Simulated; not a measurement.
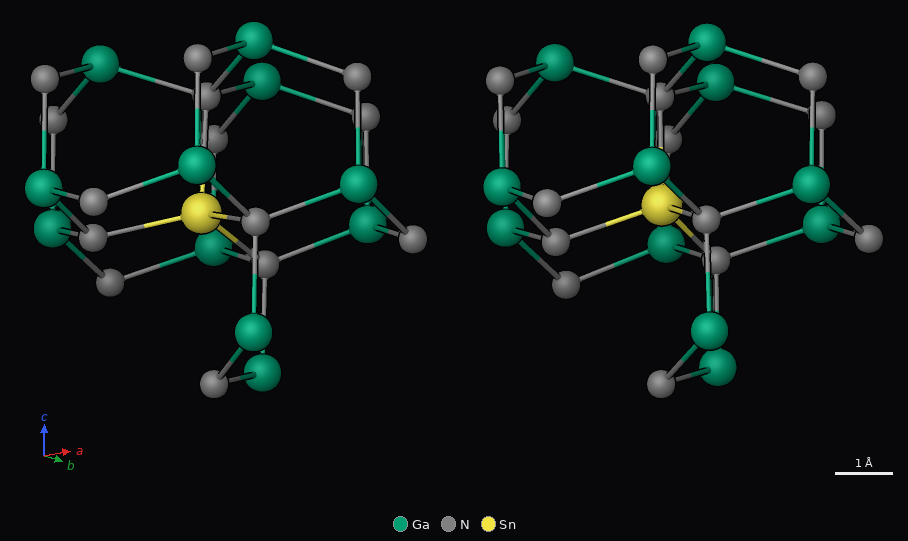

Two geometries of a defect cell of composition Ga$_{46}$N$_{48}$Sn (cell charge −2), drawn at one scale. One is the start of a relaxation, the other its converged end. A ball-and-stick model of the atoms within 4.2 Å of the atom that moves most (axes of the cell of the calculation (origin shifted)), seen from a free direction.

Theory: DFT, PBEsol, PAW, plane waves. (plane-wave cutoff 420 eV; k-point mesh 1 × 1 × 1; mesh shifted by (0.25, 0.25, 0.25); collinear spin; atoms relaxed in a fixed cell; force threshold 0.03 eV/Å; at most 80 steps)

### Which one is relaxed?

The left one is the relaxed one. After 5 geometry steps the energy has fallen by 3.217 eV per cell of the calculation. The largest force component goes from 3.4 to 0.012 eV/Å. The atom that moves furthest is the Sn atom (0.19 Å roughly along [−1 −1 −2]). By element the largest moves are Sn 0.19 Å, N 0.18 Å, Ga 0.11 Å. The lattice vectors keep their values. Near-neighbour distances that change, for instance: N–Sn 1.969 → 2.119 Å, N–Sn 1.916 → 2.059 Å, Ga–N 1.987 → 1.855 Å, Ga–N 1.952 → 1.863 Å. Bond angles that change, for instance: Ga–N–Sn 110.8° → 102.7°, Ga–N–Ga 110.2° → 117.9°, Ga–N–Sn 110.4° → 102.7°. The program noted that the starting moments weren't kept.

Limits of the set-up: the cell is charged, on a uniform background, and energies carry no finite-size correction.

Timing: the PBEsol relaxation behind this (95 atoms in its input) needed 12 s of wall time on one NVIDIA H100 GPU, with 11 threads of AMD EPYC 7R13. Launch command: `dft run in.yaml --threads 11 --pin off --max-ram 154850MiB --runs-dir r --events-out ev --progress --plain --backend cuda --devices 0, --max-vram 75GiB`. The host was shared, and the program was a development build.
